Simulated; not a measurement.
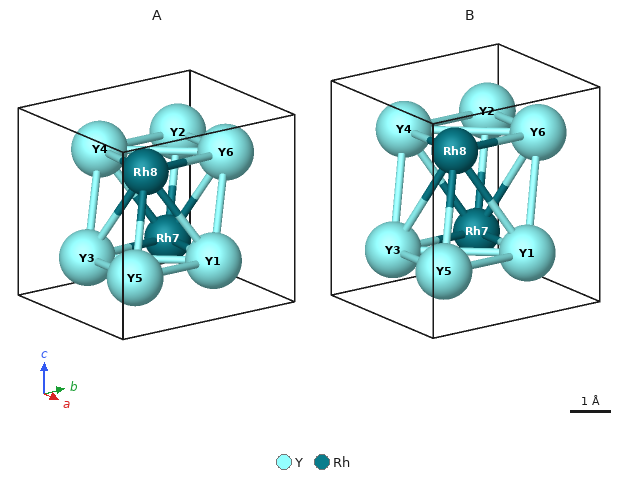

Two geometries of solid Y₃Rh (built on the Ni3Sn (D0_19)_194 type) (coarse preliminary run), drawn at one scale. One is the start of a relaxation, the other its converged end. Style: ball-and-stick. Shown: the cell of the calculation, slightly off an axis.

Method: DFT PBE, scalar-relativistic, plane waves, PAW. Set-up: plane-wave cutoff 420 eV; k-point mesh 3 × 3 × 4; occupations gaussian; smearing width 0.1 eV; no spin polarisation; cell and atoms relaxed; force threshold 0.04 eV/Å; at most 70 steps.

**Which of the two is the end point?**

Structure A is the relaxed one. Case: Ni3Sn (D0_19) type (P6_3/mmc, No. 194). The largest moves relative to the cell, 0.17 Å, are those of Y1, Y2, Y3, Y4, Y5 and Y6. Y1 goes along [−1 −2 0]. Rh stays in place. The drawn cell changes as follows: a = b 6.816 → 7.011 Å (+2.9 %), c 5.471 → 4.775 Å (−12.7 %); the volume changes by −7.7 %. Among the contacts that change: Y1–Y3 3.415 → 3.810 Å, Y1–Rh8 3.367 → 3.019 Å, Y1–Y3 (another image) 3.401 → 3.200 Å, Y1–Y2 3.372 → 3.246 Å. The space group stays P6_3/mmc (No. 194). After 5 accepted moves (6 points after the start) the energy has fallen by 0.901 eV per cell of the calculation. The largest force component goes from 1.1 to 0.034 eV/Å. The pressure goes from −4.11 to −0.17 GPa. At 1 point the geometry stayed and the basis and grid were re-selected for the new cell (energy shift of 1.5 meV per cell of the calculation at most each time).

Timing: the PBE cell relaxation behind this (8 atoms in its input) took 40 s of wall time on one thread of Intel Xeon Platinum 8375C (Ice Lake), with a peak memory of 0.56 GiB. Command: `dft run input.yaml --threads 1 --pin off --max-ram 2560MiB --backend cpu --events-out ev --progress --plain --runs-dir out`. The host was shared with other jobs. The program was a development build.
